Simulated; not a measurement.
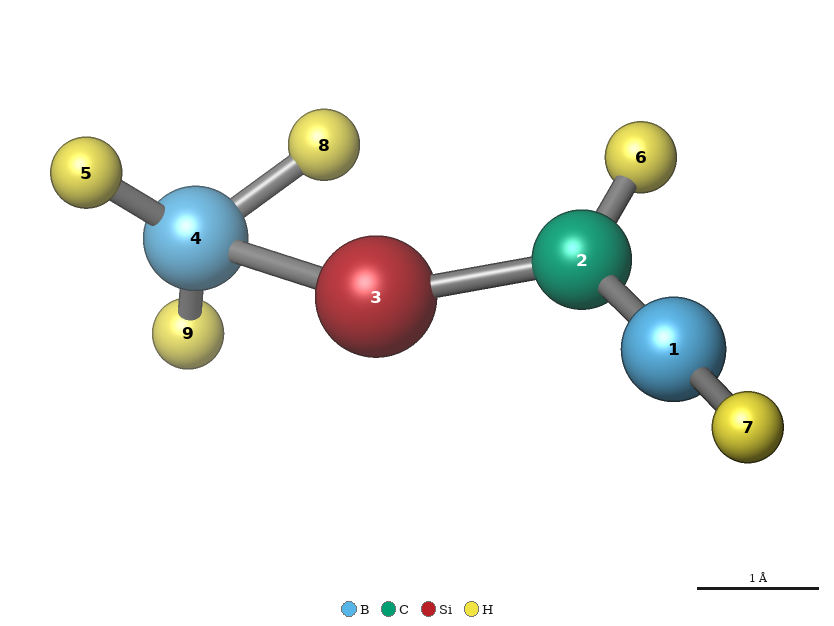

Orthographic view. Distant atoms are faded towards the background colour. The species has charge +1 and is a spin singlet. The computed structure is the end point of a PBE-D4/def2-SVP optimisation. No frequency run is at hand to confirm it as a minimum.

Write a Z-matrix (Å, degrees) in the order of the atom numbers, with these reference atoms: 2 to 1; 3 to 2, 1; 4 to 3, 2, 1; 5 to 4, 3, 2; 6 to 2, 1, 3; 7 to 1, 6, 2; 8 to 4, 5, 3; 9 to 4, 5, 8.

```
B  
C    1   1.416
Si   2   1.780   1   124.9
B    3   1.921   2   146.4   1  -175.7
H    4   1.211   3   114.9   2  -111.5
H    2   1.114   1   118.4   3   179.4
H    1   1.195   6   154.9   2  -179.8
H    4   1.323   5   112.3   3   -71.0
H    4   1.216   5   128.4   8  -145.1
```

Timing: the run behind this (9 atoms in its input) took 59 s of wall time on 2 threads of Arm Neoverse V1. The host was shared, and the program was a development build.
